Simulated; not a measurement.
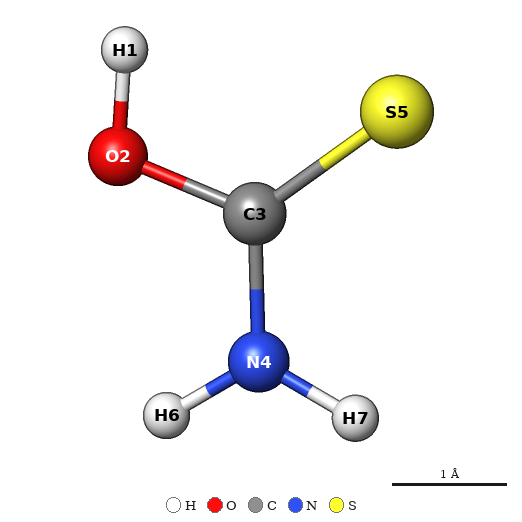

Atoms carry their numbers in the input. The computed structure is the end point of a PBE0-D4/def2-TZVP optimisation.

What are the angles H1–O2–C3, O2–C3–N4, O2–C3–S5, N4–C3–S5, C3–N4–H6, C3–N4–H7, H6–N4–H7?

```tsv
angle	degrees
H1–O2–C3	105.9
O2–C3–N4	111.1
O2–C3–S5	123.2
N4–C3–S5	125.7
C3–N4–H6	120.6
C3–N4–H7	118.9
H6–N4–H7	120.5
```

The PBE0-D4/def2-TZVP relaxation behind this (7 atoms in its input) took 11 s of wall time on 4 threads of AMD EPYC 7R43. The host was shared, and the program was a development build.
